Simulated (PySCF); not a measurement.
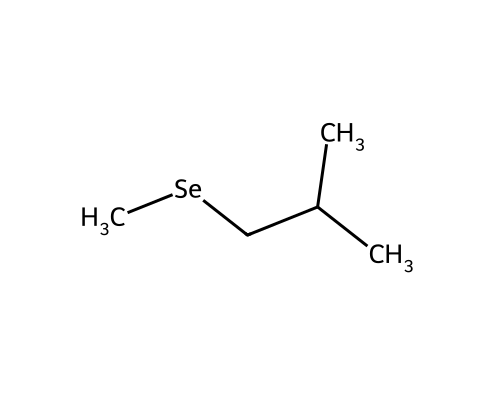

Simulated data, not a measurement (program: PySCF).

Skeletal drawing of a molecule.

Q: Give its SMILES.

A: C[Se]CC(C)C

Q: Give the formula, hydrogens included.

A: C5H12Se.

Q: An optimisation with PBE0-D3(BJ)/def2-SVP gave a structure of which point group?

A: C1. Other conformers may differ.

The PBE0-D3(BJ)/def2-SVP geometry optimisation behind this (18 atoms in its input) took 50 s of wall time on one thread (processor not recorded).
